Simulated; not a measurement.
# States of Se on Al(110)

Se on a (110) slab of Al, 5 metal layers, one Se atom per 2 × 2 cell, on a bridge between two metal atoms. A PBE calculation by the program (a plane-wave cutoff of 420 eV and 6 × 8 × 1 k-points). Curves are smoothed (Gaussian, σ = 0.15 eV).

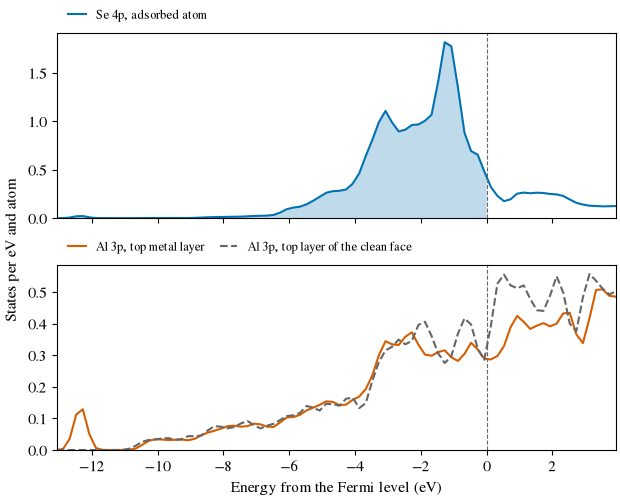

The filled Se 4p states hold 4.5 electrons and peak at −1.3 eV. The work function is 4.94 eV, against 3.95 eV for the clean face.

Run times and hardware (PBE, cutoff 420 eV), all on 4 threads of Arm Neoverse N1, shared host:

| run | formula | atoms | k-mesh | wall time |
| --- | --- | --- | --- | --- |
| relaxation of atoms and DOS | Al | 5 | 10×14×1 | 25 s |
| SCF, states at listed k-points, fields at the nuclei and DOS | Al20Se | 21 | 6×8×1 | 3.3 min |
